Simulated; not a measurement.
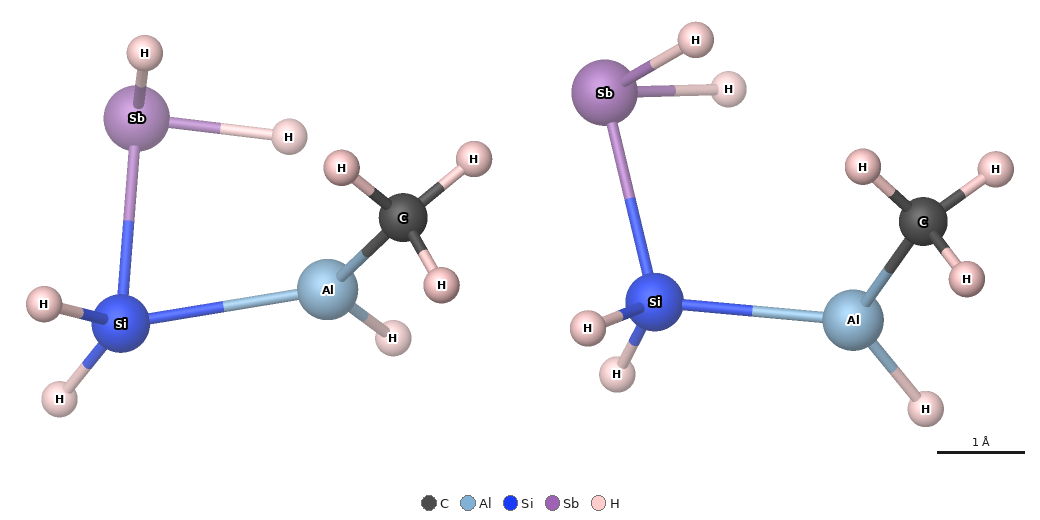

Two geometries of CH8AlSbSi, drawn at one scale. One is the start of a relaxation, the other its converged end. A ball-and-stick model, seen at a tilt.

Level of theory: RKS PBE0-D4/def2-SVP. Set-up: no spin polarisation; force threshold 0.015 eV/Å; at most 40 steps.

**Which of the two is the end point?**

The left one is the relaxed one. The run was meant to prepare an end point of a later path (inversion) calculation, from a guessed geometry; whether the relaxed structure still is that end point isn't judged here. The atom that moves furthest after the best rigid fit is an H atom (1.36 Å). Largest moves by element: H 1.36 Å, Sb 0.77 Å, Al 0.42 Å, Si 0.36 Å, C 0.06 Å. Among the contacts that change: Al–H 3.706 → 2.122 Å, Sb–Si 2.547 → 2.635 Å, Al–Si 2.330 → 2.414 Å, H–Sb 1.847 → 1.771 Å. Bond angles that change, for instance: Al–Si–Sb 110.2° → 77.4°, Al–Si–H 110.3° → 124.4°, Al–Si–H 111.9° → 123.7°. Among other motions, torsion angles change about Sb–Si by about 40°, Al–C by about 20°. The energy falls by 10.8 kcal/mol in 29 accepted moves (32 points after the start). The largest force component goes from 1.7 to 0.013 eV/Å. The line search rejected the trial steps at points 13, 24, 26 of the run, counted from 0.

Run time: the PBE0-D4/def2-SVP relaxation behind this (12 atoms in its input) took 2 min (wall time) on 2 threads of Intel Xeon Platinum 8375C (Ice Lake), with a peak memory of 0.31 GiB. The command was `dft run input.yaml --threads 2 --pin off --max-ram 3072MiB --backend cpu --events-out ev --progress --plain --runs-dir out`. The host was shared, so the time is rough. The program was a development build.
